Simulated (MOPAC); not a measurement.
**Frequency calculation of SiBrF$_{3}$**

- system: SiBrF$_{3}$
- method: PM6-DH+, closed shell, dispersion DH+ (MOPAC 23.2.5)

The geometry was optimised with PM6-DH+.

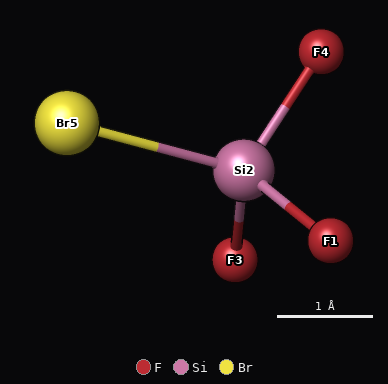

**Figure 1.** The structure (ball-and-stick view, seen at a tilt; atoms are numbered from 1 in the order of the input). Bond lengths as drawn: Br–Si 2.08 Å and F–Si 1.56 Å.

**Input (brf3si.mop)**
```
PM6-DH+ FORCE THERMO(200,600,200) CHARGE=0 AUX(PRECISION=6) T=10M THREADS=1
BrF3Si

F -0.030635 1 0.013998 1 1.572319 1
Si 0.032425 1 -0.051103 1 0.012404 1
F -0.398892 1 -1.503271 1 -0.370509 1
F 1.547022 1 0.054141 1 -0.356991 1
Br -1.129551 1 1.408736 1 -0.907511 1
```

Hardware: 1 thread of Arm Neoverse V1, 24 GiB of memory available, shared host.

Command:
```bash
mopac brf3si.mop
```

**Output**
```
MOPAC v23.2.5
PM6-DH+ CALCULATION RESULTS

 *  PM6-DH+    - CORRECT DISPERSION AND HYDROGEN BOND TERMS USING PM6-DH+
 *
 *
 *
 *                 CHARGE ON SYSTEM = 0
 *
 *
 *
 *  FORCE      - FORCE CALCULATION SPECIFIED
 *  THREADS=1  - MULTI-THREADING NOT USED
 *  AUX        - OUTPUT AUXILIARY INFORMATION
 *  THERMO     - THERMODYNAMIC QUANTITIES TO BE CALCULATED
PM6-DH+ FORCE THERMO(200,600,200) CHARGE=0 AUX(PRECISION=6) T=10M THREADS=1
 BrF3Si

   ATOM   CHEMICAL          X               Y               Z
  NUMBER   SYMBOL      (ANGSTROMS)     (ANGSTROMS)     (ANGSTROMS)

     1       F         -0.03063500  *   0.01399800  *   1.57231900  *
     2      Si          0.03242500  *  -0.05110300  *   0.01240400  *
     3       F         -0.39889200  *  -1.50327100  *  -0.37050900  *
     4       F          1.54702200  *   0.05414100  *  -0.35699100  *
     5      Br         -1.12955100  *   1.40873600  *  -0.90751100  *

          CARTESIAN COORDINATES

    NO.       ATOM           X           Y           Z

     1         F         -0.0306      0.0140      1.5723
     2        Si          0.0324     -0.0511      0.0124
     3         F         -0.3989     -1.5033     -0.3705
     4         F          1.5470      0.0541     -0.3570
     5        Br         -1.1296      1.4087     -0.9075

 "Third-Generation Hydrogen-Bonding Corrections for Semiempirical QM Methods and Force Fields"

           Empirical Formula: F3 Si Br  =     5 atoms

      MOLECULAR POINT GROUP   :   C3v

      RHF CALCULATION, NO. OF DOUBLY OCCUPIED LEVELS = 16

          *********************************************
          *                                           *
          *                 WARNING                   *
          *                                           *
          *********************************************

          Dispersion parameters missing for Silicon

          *********************************************
          *                                           *
          *              END OF WARNING               *
          *                                           *
          *********************************************

          HEAT OF FORMATION =    -307.327761 KCALS/MOLE

          CARTESIAN COORDINATE DERIVATIVES

   NUMBER  ATOM         X            Y            Z

     1       F     -0.001987     0.004387    -0.001334
     2      Si      0.003707     0.002918     0.006145
     3       F     -0.004474    -0.013236    -0.001451
     4       F      0.002143     0.002338     0.001992
     5      Br      0.000605     0.003586    -0.005360

 DIPOLE           X         Y         Z       TOTAL
 POINT-CHG.     0.635    -0.840     1.245     1.630
 HYBRID        -0.037     0.049    -0.072     0.094
 SUM            0.598    -0.791     1.173     1.536

          GRADIENT NORM =   0.01839

          MOLECULAR WEIGHT =  164.98

          ROTATIONAL CONSTANTS IN CM(-1)

          A =    0.14282832   B =    0.05250277   C =    0.05250163

           PRINCIPAL MOMENTS OF INERTIA IN UNITS OF 10**(-40)*GRAM-CM**2

          A =      195.9888   B =      533.1671   C =      533.1787

          ORIENTATION OF MOLECULE IN FORCE CALCULATION

    NO.       ATOM         X         Y         Z

     1          F      -1.8732    0.4107   -0.6085
     2         Si      -0.3107    0.4107   -0.6085
     3          F       0.1147    1.9142   -0.6085
     4          F       0.1149   -0.1518   -2.0029
     5         Br       0.5000   -0.6610    0.9795

    FIRST DERIVATIVES WILL BE USED IN THE CALCULATION OF SECOND DERIVATIVES

          ESTIMATED TIME TO COMPLETE CALCULATION =        0.00 SECONDS

    FOR POINT-GROUP C3v  THERE ARE   6 UNIQUE SYMMETRY FUNCTIONS.

 STEP:   1 TIME =     0.01 SECS, INTEGRAL =      0.01 TIME LEFT:    599.99
 STEP:   2 TIME =     0.00 SECS, INTEGRAL =      0.01 TIME LEFT:    599.99
 STEP:   3 TIME =     0.01 SECS, INTEGRAL =      0.02 TIME LEFT:    599.98
 STEP:   4 TIME =     0.01 SECS, INTEGRAL =      0.02 TIME LEFT:    599.98
 STEP:   5 TIME =     0.01 SECS, INTEGRAL =      0.03 TIME LEFT:    599.97
 STEP:   6 TIME =     0.01 SECS, INTEGRAL =      0.04 TIME LEFT:    599.96
 STEP:   7                       INTEGRAL =      0.04 TIME LEFT:    599.96
 STEP:   8                       INTEGRAL =      0.04 TIME LEFT:    599.96
 STEP:   9                       INTEGRAL =      0.04 TIME LEFT:    599.96
 STEP:  10                       INTEGRAL =      0.04 TIME LEFT:    599.96
 STEP:  11                       INTEGRAL =      0.04 TIME LEFT:    599.96
 STEP:  12                       INTEGRAL =      0.04 TIME LEFT:    599.96
 STEP:  13 TIME =     0.01 SECS, INTEGRAL =      0.05 TIME LEFT:    599.95
 STEP:  14 TIME =     0.01 SECS, INTEGRAL =      0.05 TIME LEFT:    599.95
 STEP:  15 TIME =     0.01 SECS, INTEGRAL =      0.06 TIME LEFT:    599.94

(To convert to Hartree/Bohr^2, multiply by (10^(-21) x N x a0^2)/(4.184 x 627.51) =  0.0642)

           FORCE MATRIX IN MILLIDYNES/ANGSTROM

                  F  1      Si  2       F  3       F  4      Br  5
 ------------------------------------------------------------------
     F    1   3.500224
    Si    2   3.372067   8.479620
     F    3   0.189688   3.371627   3.500224
     F    4   0.189812   3.371791   0.189688   3.500224
    Br    5   0.385551   1.693882   0.385764   0.385796   2.440393

          HEAT OF FORMATION =    -307.327761 KCALS/MOLE

          ZERO POINT ENERGY       5.306 KCAL/MOL

           NORMAL COORDINATE ANALYSIS (Total motion = 1 Angstrom)

   Root No.       1         2         3         4         5         6         7         8

                 1 E       1 E       1 A1      2 E       2 E       2 A1      3 A1      3 E

                 194.3     194.3     237.8     238.9     238.9     397.5     677.8     766.1

           1   -0.0179   -0.0214    0.0435    0.2156   -0.0895    0.1881   -0.2341   -0.3174
           2   -0.0338    0.2771    0.1499   -0.1267   -0.1625    0.0275    0.0172    0.0092
           3   -0.2868   -0.1286   -0.2221    0.0235   -0.1549   -0.0408   -0.0255    0.0048
           4   -0.0274   -0.0328    0.0132    0.1782   -0.0740    0.1144    0.1086    0.3024
           5   -0.0360    0.0169   -0.0174    0.1088    0.1428   -0.1512   -0.1436   -0.0396
           6   -0.0103    0.0282    0.0258   -0.0175    0.1342    0.2241    0.2128   -0.1811
           7    0.1396   -0.2234   -0.1560   -0.1076    0.1584   -0.0777    0.0472   -0.0341
           8   -0.0680    0.0682   -0.0010    0.2230    0.1027   -0.1735    0.2300   -0.0386
           9    0.3021    0.0867   -0.2220    0.0171   -0.1558   -0.0408   -0.0255    0.0153
          10   -0.2444    0.0981   -0.1560   -0.1881   -0.0356   -0.0777    0.0472   -0.0866
          11   -0.0593   -0.2695    0.2063   -0.1452   -0.0045    0.1027   -0.0624    0.0867
          12   -0.0614    0.1680   -0.0821   -0.0327    0.2503    0.1456   -0.2228    0.2423
          13    0.0388    0.0464    0.0592   -0.0436    0.0181   -0.0480   -0.0050   -0.0021
          14    0.0510   -0.0240   -0.0783   -0.0266   -0.0349    0.0634    0.0065    0.0003
          15    0.0146   -0.0399    0.1161    0.0043   -0.0328   -0.0940   -0.0097    0.0013

   Root No.       9

                 3 E

                 766.1

           1   -0.1246
           2   -0.0199
           3   -0.0140
           4    0.1188
           5    0.2898
           6    0.1350
           7   -0.0854
           8   -0.3152
           9   -0.0010
          10    0.0380
          11   -0.0847
          12   -0.1805
          13   -0.0008
          14   -0.0021
          15   -0.0010

           MASS-WEIGHTED COORDINATE ANALYSIS (NORMAL COORDINATES)

   Root No.       1         2         3         4         5         6         7         8

                 1 E       1 E       1 A1      2 E       2 E       2 A1      3 A1      3 E

                 194.3     194.3     237.8     238.9     238.9     397.5     677.8     766.1

           1   -0.0335   -0.0397    0.0768    0.4243   -0.1761    0.3408   -0.4402   -0.5303
           2   -0.0600    0.5169    0.2650   -0.2494   -0.3198    0.0499    0.0323    0.0147
           3   -0.5363   -0.2367   -0.3926    0.0463   -0.3049   -0.0739   -0.0479    0.0075
           4   -0.0627   -0.0740    0.0283    0.4264   -0.1770    0.2520    0.2484    0.6145
           5   -0.0815    0.0389   -0.0374    0.2602    0.3419   -0.3332   -0.3283   -0.0685
           6   -0.0230    0.0640    0.0555   -0.0420    0.3211    0.4937    0.4865   -0.3599
           7    0.2580   -0.4181   -0.2759   -0.2118    0.3117   -0.1408    0.0887   -0.0594
           8   -0.1261    0.1279   -0.0018    0.4389    0.2022   -0.3144    0.4324   -0.0741
           9    0.5644    0.1585   -0.3926    0.0338   -0.3065   -0.0739   -0.0479    0.0253
          10   -0.4549    0.1854   -0.2759   -0.3702   -0.0701   -0.1408    0.0887   -0.1424
          11   -0.1135   -0.5018    0.3648   -0.2858   -0.0089    0.1861   -0.1173    0.1411
          12   -0.1127    0.3138   -0.1452   -0.0645    0.4927    0.2639   -0.4189    0.3959
          13    0.1495    0.1767    0.2148   -0.1759    0.0730   -0.1783   -0.0191   -0.0073
          14    0.1944   -0.0928   -0.2840   -0.1073   -0.1410    0.2357    0.0252    0.0008
          15    0.0549   -0.1528    0.4208    0.0173   -0.1324   -0.3493   -0.0374    0.0043

   Root No.       9

                 3 E

                 766.1

           1   -0.2052
           2   -0.0346
           3   -0.0243
           4    0.2377
           5    0.6093
           6    0.2899
           7   -0.1463
           8   -0.5425
           9   -0.0022
          10    0.0682
          11   -0.1488
          12   -0.3189
          13   -0.0028
          14   -0.0073
          15   -0.0035

          DESCRIPTION OF VIBRATIONS

 VIBRATION          2    1E          ATOM PAIR     ENERGY CONTRIBUTION    RADIAL
 FREQUENCY           194.27         Si2 -- F 4         +41.6% ( 64.2%)      0.4%
 TRANSITION DIPOLE   0.0565         F 1 -- Si2         +32.1% ( 56.3%)      0.4%
 TRAVEL (Ang.)       0.2400         Si2 -- F 3         +14.7% ( 38.1%)      0.0%
 REDUCED MASS        6.0265         Si2 -- Br5         +11.7% ( 34.0%)      0.0%
 EFFECTIVE MASS     21.9303
 FORCE CONSTANT      0.1340

 VIBRATION          3    1A1         ATOM PAIR     ENERGY CONTRIBUTION    RADIAL
 FREQUENCY           237.82         Si2 -- Br5         +27.9% ( 46.5%)    100.0%
 TRANSITION DIPOLE   0.4804         F 1 -- Si2         +24.0% ( 43.2%)      0.8%
 TRAVEL (Ang.)       0.1651         Si2 -- F 4         +24.0% ( 43.2%)      0.8%
 REDUCED MASS       10.4023         Si2 -- F 3         +24.0% ( 43.2%)      0.8%
 EFFECTIVE MASS     36.6212
 FORCE CONSTANT      0.3466

 VIBRATION          5    2E          ATOM PAIR     ENERGY CONTRIBUTION    RADIAL
 FREQUENCY           238.85         F 1 -- Si2         +30.5% (126.1%)      0.0%
 TRANSITION DIPOLE   1.1613         Si2 -- Br5         +27.4% (119.6%)      0.0%
 TRAVEL (Ang.)       0.2357         Si2 -- F 3         +26.5% (117.6%)      0.0%
 REDUCED MASS        5.0803         Si2 -- F 4         +15.6% ( 90.1%)      0.0%
 EFFECTIVE MASS     24.2369
 FORCE CONSTANT      0.1708

 VIBRATION          6    2A1         ATOM PAIR     ENERGY CONTRIBUTION    RADIAL
 FREQUENCY           397.49         Si2 -- Br5         +32.8% ( 97.9%)    100.0%
 TRANSITION DIPOLE   3.6775         F 1 -- Si2         +22.4% ( 80.8%)      1.7%
 TRAVEL (Ang.)       0.1351         Si2 -- F 3         +22.4% ( 80.8%)      1.7%
 REDUCED MASS        9.2956         Si2 -- F 4         +22.4% ( 80.8%)      1.7%
 EFFECTIVE MASS     33.7634
 FORCE CONSTANT      0.8653

 VIBRATION          7    3A1         ATOM PAIR     ENERGY CONTRIBUTION    RADIAL
 FREQUENCY           677.84         Si2 -- F 4         +28.7% ( 68.9%)     53.3%
 TRANSITION DIPOLE   6.2030         Si2 -- F 3         +28.7% ( 68.9%)     53.3%
 TRAVEL (Ang.)       0.1205         F 1 -- Si2         +28.7% ( 68.9%)     53.3%
 REDUCED MASS        6.8492         Si2 -- Br5         +14.0% ( 48.2%)    100.0%
 EFFECTIVE MASS     22.6639
 FORCE CONSTANT      1.8541

 VIBRATION          9    3E          ATOM PAIR     ENERGY CONTRIBUTION    RADIAL
 FREQUENCY           766.09         Si2 -- F 3         +40.8% ( 86.4%)     94.3%
 TRANSITION DIPOLE   5.6289         Si2 -- F 4         +25.5% ( 68.3%)     60.9%
 TRAVEL (Ang.)       0.0957         F 1 -- Si2         +18.6% ( 58.4%)     27.6%
 REDUCED MASS        9.6015         Si2 -- Br5         +15.0% ( 52.4%)      0.0%
 EFFECTIVE MASS     23.4435
 FORCE CONSTANT      3.3201

      SYMMETRY NUMBER FOR POINT-GROUP C3v =  3

          SYSTEM IS A GROUND STATE

 BrF3Si

          MOLECULE IS NOT LINEAR

          THERE ARE  9 GENUINE VIBRATIONS IN THIS SYSTEM
          THIS THERMODYNAMICS CALCULATION IS LIMITED TO
          MOLECULES WHICH HAVE NO INTERNAL ROTATIONS

                    CALCULATED THERMODYNAMIC PROPERTIES
                                          *
   TEMP. (K)   PARTITION FUNCTION   H.O.F.    ENTHALPY  HEAT CAPACITY ENTROPY
                                   KCAL/MOL   CAL/MOLE    CAL/K/MOL  CAL/K/MOL

 298.00  VIB.     0.1081D+02                  2043.2770    12.8015    11.5877
         ROT.     0.8876D+05                   888.2803     2.9808    25.6223
         INT.     0.9598D+06                  2931.5573    15.7823    37.2101
         TRA.     0.2049D+28                  1480.4672     4.9680    41.2082
         TOT.                     -307.328    4412.0244    20.7503    78.4183

 200.00  VIB.     0.3447D+01                   915.0592     9.9830     7.0342
         ROT.     0.4880D+05                   596.1613     2.9808    24.4337
         INT.     0.1682D+06                  1511.2204    12.9638    31.4679
         TRA.     0.1126D+28                   993.6021     4.9680    39.2271
         TOT.                     -309.235    2504.8226    17.9318    70.6949

 400.00  VIB.     0.3401D+02                  3445.2014    14.5325    15.6212
         ROT.     0.1380D+06                  1192.3226     2.9808    26.4998
         INT.     0.4694D+07                  4637.5240    17.5133    42.1210
         TRA.     0.3186D+28                  1987.2043     4.9680    42.6707
         TOT.                     -305.115    6624.7283    22.4813    84.7916

 600.00  VIB.     0.2502D+03                  6541.1648    16.1730    21.8754
         ROT.     0.2536D+06                  1788.4838     2.9808    27.7084
         INT.     0.6343D+08                  8329.6486    19.1538    49.5838
         TRA.     0.5853D+28                  2980.8064     4.9680    44.6850
         TOT.                     -300.429   11310.4550    24.1218    94.2689

   *: NOTE: HEATS OF FORMATION ARE RELATIVE TO THE
            ELEMENTS IN THEIR STANDARD STATE AT 298K
              (=  Standard Enthalpy of Formation).

            Hvib:  Zero-point energy is not included.
                   frequencies of less than zero cm-1 are not included.
            Hrot = (3/2)RT
            Htra = (3/2)RT + pV = (5/2)RT

            Heat capacity is Cp, not Cv

           FORCE CONSTANT IN CARTESIAN COORDINATES (Millidynes/A)

    ATOM   CHEMICAL       X               Y               Z
   NUMBER   SYMBOL  FORCE CONSTANT  FORCE CONSTANT  FORCE CONSTANT

      1       F        3.465918        0.282591        0.329025
      2      Si        5.058772        4.942019        4.615794
      3       F        0.479663        3.268845        0.329026
      4       F        0.479746        0.656255        2.941531
      5      Br        0.561102        0.809814        1.504752

 *                    *
 * JOB ENDED NORMALLY *
 *                    *

 TOTAL JOB TIME:             0.08 SECONDS

 == MOPAC DONE ==
```

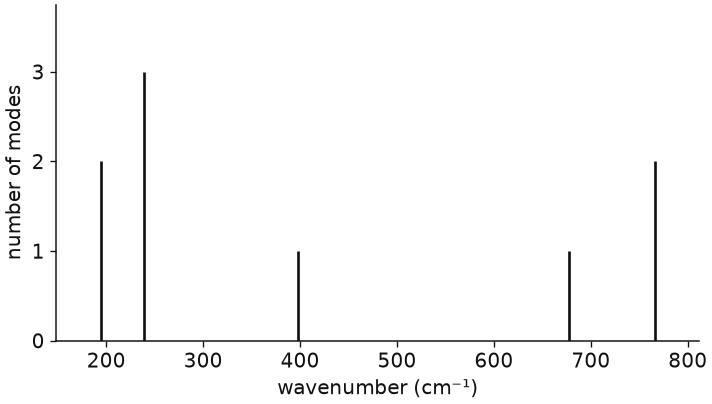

**Figure 2.** Harmonic vibrational wavenumbers from the force constants; neighbouring modes closer than 3 cm⁻¹ are counted in one stick. 9 modes from 194 to 766 cm⁻¹, none imaginary.

**Results in brief**

```json
{"quantity": "outcome", "value": "converged"}
{"quantity": "heat of formation", "value": "−307.33 kcal/mol"}
{"quantity": "basis functions", "value": "30"}
{"quantity": "zero-point energy", "value": "0.008456 hartree"}
{"quantity": "wavenumbers, lowest and highest", "value": "194 and 766 cm⁻¹"}
{"quantity": "peak memory", "value": "0.091 GiB"}
```

**Notes**

MOPAC's energies along a path are heats of formation.
